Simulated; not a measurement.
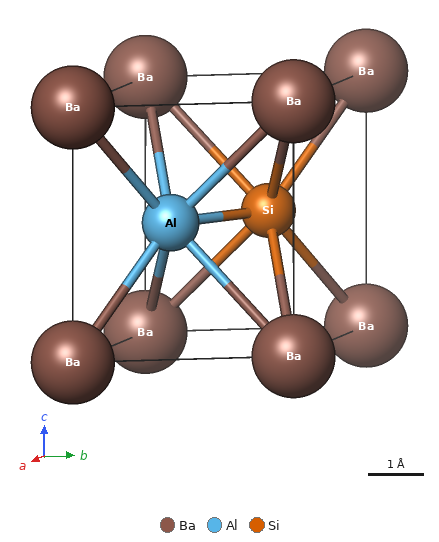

*The structure (ball-and-stick view of the cell of the calculation, seen slightly off an axis). An atom can appear more than once, as a periodic image.*

# Run report: BaAlSi, single-point calculation

System: BaAlSi (P-6m2, 3 atoms in the cell).
Method: DFT, RPBE, plane waves, PAW, no spin polarisation.

The input:
```yaml
crystal:
  lattice:
    - [4.1594705962, 0.0, 0.0]
    - [-2.0797352981, 3.6022072026, 0.0]
    - [0.0, 0.0, 4.7640225169]
  atoms:
    - { symbol: Ba, position: [0.0, 0.0, 0.0] }
    - { symbol: Al, position: [0.6666666667, 0.3333333333, 0.5] }
    - { symbol: Si, position: [0.3333333333, 0.6666666667, 0.5] }
kpoints:
  mp_grid: { grid: [5, 5, 4] }
  band_path:
    path:
      - [0.0, 0.0, 0.0]
      - [0.5, 0.0, 0.0]
      - [0.3333333333, 0.3333333333, 0.0]
      - [0.0, 0.0, 0.0]
      - [0.0, 0.0, 0.5]
      - [0.5, 0.0, 0.5]
      - [0.3333333333, 0.3333333333, 0.5]
      - [0.0, 0.0, 0.5]
      - [0.5, 0.0, 0.5]
    npoints: 6
scf:
  occupations: { method: fermi_dirac, width: 0.05 }
hamiltonian:
  xc: rpbe
  pseudopotentials: { kind: paw }
output:
  forces: true
  stress: true
  eigenvalues: true
  populations: true
  write_density: true
  write_potential: true
  elf: true
  volumetric_format: npy
```

Machine: 1 thread of Intel Xeon @ 2.50GHz (Skylake/Cascade Lake), 32 GiB of memory available, shared host.

Run as:
```bash
dft run input.yaml --threads 1 --pin off --max-ram 3072MiB --backend cpu --events-out ev --progress --plain --runs-dir out
```

What the program printed:
```
Engine: dft, x86_64-unknown-linux-gnu
Pseudopotentials: kind: paw
Pseudopotential: Ba, paw, valence charge 10, recommended cutoff 420 eV (normal), Ba.paw
Pseudopotential: Al, paw, valence charge 3, recommended cutoff 420 eV (normal), Al.paw
Pseudopotential: Si, paw, valence charge 4, recommended cutoff 420 eV (normal), Si.paw
Functional definition: RPBE
  parameter kappa = 0.804
  parameter beta = 0.06672455060314922
  exchange = rpbe_x(kappa = kappa, mu = beta*pi^2/3)
  correlation = pbe_c(beta = beta)
Crystal: 3 atoms, lattice volume = 71.381 Å³
Basis set: ecut = 420 eV, 1389 PW (Γ), exchange–correlation on 60×60×64 points (8 copies of the dense FFT grid, shifted against one another)
Bands: 13, of which v1, the nominal top of the filled ones, is band 9 counted from 1 (8 counted from 0)
Symmetry: 12 space group operations
Space group: P-6m2 (ITA 187), of the structure as read, at distance tolerance 4.1e-5 Å
k-points: 15 of 100 (time reversal used)
Non-local potential: Ba, projectors of the file, l = 0: 3, l = 1: 2, l = 2: 2, l = 3: 2
Non-local potential: Al, projectors of the file, l = 0: 2, l = 1: 2, l = 2: 1
Non-local potential: Si, projectors of the file, l = 0: 2, l = 1: 2, l = 2: 2
PAW form: soft (Blöchl's): semilocal exchange-correlation on the pseudo side does not see the compensation charge
PAW frozen core: Ba, regenerated for the run's functional, and the local potential with it (the file was generated under x = pbe(κ = 0.804, μ = 0.2195149727645171), c = pbe(β = 0.06672455060314922))
PAW frozen core: Al, regenerated for the run's functional, and the local potential with it (the file was generated under x = pbe(κ = 0.804, μ = 0.2195149727645171), c = pbe(β = 0.06672455060314922))
PAW frozen core: Si, regenerated for the run's functional, and the local potential with it (the file was generated under x = pbe(κ = 0.804, μ = 0.2195149727645171), c = pbe(β = 0.06672455060314922))
PAW one-centre angular grid: Ba, 194 points (default); XC on 64 Gauss nodes
PAW one-centre angular grid: Al, 110 points (default); XC on 64 Gauss nodes
PAW one-centre angular grid: Si, 110 points (default); XC on 64 Gauss nodes
Initial density: superposition of atomic densities (neutral atoms: chi_scale 0, normalization atom), corrected by the library's trained network
Initial wavefunctions: pseudopotential atomic-orbital guess
Functional: x = rpbe, c = pbe(β = 0.06672455060314922)
SCF iter   1: F=—  HF=-7139.226240 eV  |F-HF|=—  |Δ(HF+E_count)|=         —  Δρ=2.38e-3  dr2=8.67e-3  ethr=1.77e-3  ⟨swp⟩=7.1  Hψ=1420  notcnv=0
preconditioner: auto → none  [insulator: Δε(μ)=0.187 eV  Ē_g=10.188 eV  σ=0.050 eV  W_gap=0.73  n_scr=8 (ndim 8)  ℏωp=17.0 eV  f_vac=0.000  D(μ)=1.14/eV (n_scr^D=2)  ε∞_Penn≈3.8]
SCF iter   2: F=—  HF=-7139.224000 eV  |F-HF|=—  |Δ(HF+E_count)|=   2.24e-3  Δρ=8.68e-4  dr2=5.49e-4  ethr=5.10e-5  ⟨swp⟩=2.9  Hψ=471  notcnv=0
SCF iter   3: F=—  HF=-7139.224110 eV  |F-HF|=—  |Δ(HF+E_count)|=   1.10e-4  Δρ=4.41e-4  dr2=1.09e-4  ethr=3.23e-6  ⟨swp⟩=2.8  Hψ=326  notcnv=0
SCF iter   4: F=—  HF=-7139.224193 eV  |F-HF|=—  |Δ(HF+E_count)|=   8.31e-5  Δρ=9.46e-5  dr2=5.82e-6  ethr=6.41e-7  ⟨swp⟩=2.9  Hψ=330  notcnv=0
SCF iter   5: F=—  HF=-7139.224182 eV  |F-HF|=—  |Δ(HF+E_count)|=   1.05e-5  Δρ=2.02e-5  dr2=3.10e-7  ethr=3.42e-8  ⟨swp⟩=2.1  Hψ=308  notcnv=0
SCF iter   6: F=-7139.224182 eV  HF=-7139.224182 eV  |F-HF|=9.47e-9  |Δ(HF+E_count)|=   1.53e-7  Δρ=4.83e-6  dr2=1.01e-8  ethr=5.88e-10  ⟨swp⟩=9.6  Hψ=1531  notcnv=0
SCF 1 converged in 6 iterations: F = -7139.224182 eV  dr2 = 1.01e-8
  greatest PAW one-centre occupation: 0.955 electrons in one spin orbital (limit 2), on the Ba atom at site 0 (counted from 0), in its partial waves of l = 0
NSCF: frozen V_eff on 49 k-points
SCF converged after 6 iterations
Free energy (F): -7139.224182 eV
Harris-Foulkes:  -7139.224182 eV  (|F-HF|=9.47e-9)
Internal energy: -7139.212845 eV  (E = F + TS)
E sigma→0 (E₀):  -7139.218514 eV
Entropy (-TS):   -0.011337 eV (-3.779 meV/atom)
Fermi energy:    9.065712 eV
--- Per-component energies (eV) ---
  E_band       = -9.846393
  E_kinetic    = 236.970826
  E_local      = -264.769453  (includes V_loc(G=0)·N_el)
  E_nonlocal   = 93.461393
  E_hartree    = 89.995508
  E_xc         = -265.774376
  E_vxc        = -214.144857  (∫ρ·V_xc dr)
  E_paw        = -6221.497961  (= ΣΔE_a)
  E_vpaw       = -41.355588  (= ΣTr[D̂ρ^β])
  E_aug_tail   = 0.000003  (compensation charges beyond the density's cutoff)
  E_ewald      = -807.507594
  E_core_change = -0.091192  (= ΣΔE_core)
  E_smearing   = -0.011337  (= −TS)
  E_closure    = 0.000000  (closes the sum)
  Σ components = -7139.224182   (vs F -7139.224182, Δ=0.00e0)
--- Forces (eV/Å), atoms counted from 1 ---
  atom   1  Ba     0.00000000    -0.00000000     0.00000000
  atom   2  Al     0.00000000     0.00000000     0.00000000
  atom   3  Si     0.00000000    -0.00000000     0.00000000
  max |Σ_I F_I| component: 3.70e-17 eV/Å
--- Stress (GPa, compression-positive) ---
       11.899971       0.000000       0.000000
        0.000000      11.899971       0.000000
        0.000000       0.000000      11.841940
  P = ⅓ Tr σ = 11.8806 GPa (118.806 kbar)
--- Band table (eV; the first three rows and the last of 15) ---
  k-point 0: bands = ["-18.1831", "-3.7024", "-3.1838", "-3.1838", "-0.5397", "7.7605", "7.7605", "8.0349", "8.7935", "10.2502", "11.7445", "11.7445", "13.4505"]
  k-point 1: bands = ["-18.1770", "-4.0537", "-3.1713", "-3.1713", "0.1553", "6.5058", "7.9261", "7.9261", "10.3028", "10.6091", "10.7482", "10.7482", "12.2605"]
  k-point 2: bands = ["-18.1709", "-4.3299", "-3.1586", "-3.1586", "0.8764", "5.5042", "8.1209", "8.1209", "10.2714", "10.2714", "11.1819", "11.3749", "11.3749"]
  k-point 14: bands = ["-18.0892", "-3.8848", "-3.7737", "-3.5326", "1.2168", "3.4371", "6.3582", "7.9733", "8.8998", "11.8706", "12.8102", "14.0458", "14.2411"]
--- Löwdin populations: 3 sites ---
  site symbol       q [e]
     0     Ba      8.2380
     1     Al      3.5411
     2     Si      4.7999
  spilling = 0.024765 (of n_electrons = 17.000000)
```

File populations.tsv:
```
# site	symbol	l	j	q
# orbitals = lowdin
# n_electrons = 17.000000
# spilling = 0.024765
0	Ba	0_5S	-	1.909379
0	Ba	0_6S	-	0.391094
0	Ba	1_5P	-	5.937571
1	Al	0_3S	-	0.957492
1	Al	1_3P	-	2.583580
2	Si	0_3S	-	1.228880
2	Si	1_3P	-	3.570999
```

File rho_z.tsv:
```
# z_ang	rho[e/angstrom^3]
# format = dft-planar-average/11
# lattice	4.159470596	0.000000000	0.000000000
# lattice	-2.079735298	3.602207203	0.000000000
# lattice	0.000000000	0.000000000	4.764022517
# sites	3
# site	56	0.000000000	0.000000000	0.000000000
# site	13	2.079735298	1.200735734	2.382011258
# site	14	0.000000000	2.401471468	2.382011258
0.000000	3.477538e-1
0.148876	3.475166e-1
0.297751	3.441739e-1
0.446627	3.301487e-1
0.595503	2.983478e-1
0.744379	2.517726e-1
0.893254	2.045788e-1
1.042130	1.713530e-1
1.191006	1.580280e-1
1.339881	1.620283e-1
1.488757	1.768362e-1
1.637633	1.951887e-1
1.786508	2.107104e-1
1.935384	2.203726e-1
2.084260	2.250427e-1
2.233136	2.268975e-1
2.382011	2.273666e-1
2.530887	2.268975e-1
2.679763	2.250427e-1
2.828638	2.203726e-1
2.977514	2.107104e-1
3.126390	1.951887e-1
3.275265	1.768362e-1
3.424141	1.620283e-1
3.573017	1.580280e-1
3.721893	1.713530e-1
3.870768	2.045788e-1
4.019644	2.517726e-1
4.168520	2.983478e-1
4.317395	3.301487e-1
4.466271	3.441739e-1
4.615147	3.475166e-1
```

File v_z.tsv:
```
# z_ang	v_es[eV]	v_tot[eV]
# format = dft-planar-average/11
# xc	rpbe
# density_cutoff_ev	1680
# datasets	Ba=:simpson_from_first_knot:soft:shift=447724	Al=:simpson_from_first_knot:soft:shift=880207	Si=:simpson_from_first_knot:soft:shift=726577
# lattice	4.159470596	0.000000000	0.000000000
# lattice	-2.079735298	3.602207203	0.000000000
# lattice	0.000000000	0.000000000	4.764022517
# sites	3
# site	56	0.000000000	0.000000000	0.000000000
# site	13	2.079735298	1.200735734	2.382011258
# site	14	0.000000000	2.401471468	2.382011258
0.000000	-1.414404e-2	-1.032533e1
0.148876	2.254828e-1	-1.001698e1
0.297751	9.220023e-1	-9.135292e0
0.446627	2.013229e0	-7.768087e0
0.595503	3.416999e0	-6.043847e0
0.744379	5.007241e0	-4.139139e0
0.893254	6.569858e0	-2.329898e0
1.042130	7.784388e0	-9.458848e-1
1.191006	8.365835e0	-3.167988e-1
1.339881	8.220044e0	-5.682675e-1
1.488757	7.364462e0	-1.657284e0
1.637633	5.780175e0	-3.484192e0
1.786508	3.709833e0	-5.916635e0
1.935384	1.723602e0	-8.529824e0
2.084260	1.740430e-1	-1.067292e1
2.233136	-8.162304e-1	-1.202733e1
2.382011	-1.161674e0	-1.249434e1
2.530887	-8.162304e-1	-1.202733e1
2.679763	1.740430e-1	-1.067292e1
2.828638	1.723602e0	-8.529824e0
2.977514	3.709833e0	-5.916635e0
3.126390	5.780175e0	-3.484192e0
3.275265	7.364462e0	-1.657284e0
3.424141	8.220044e0	-5.682675e-1
3.573017	8.365835e0	-3.167988e-1
3.721893	7.784388e0	-9.458848e-1
3.870768	6.569858e0	-2.329898e0
4.019644	5.007241e0	-4.139139e0
4.168520	3.416999e0	-6.043847e0
4.317395	2.013229e0	-7.768087e0
4.466271	9.220023e-1	-9.135292e0
4.615147	2.254828e-1	-1.001698e1
```

Key numbers:

- outcome: converged
- space group (tolerance 0.01 Å): P-6m2 (187)
- electrons treated: 17
- free energy: −7139.2242 eV
- Fermi energy: 9.066 eV
- pressure: 11.88 GPa
- largest force (length of the vector): under 0.001 eV/Å
- wall time: 3.8 s
- peak memory: 0.39 GiB

Settings chosen away from the usual ones: kpoints.mp_grid.grid = [5, 5, 4], hamiltonian.xc = "rpbe". These settings are looser than, or depart from, a standard set-up, so the numbers are not reference values for this system.
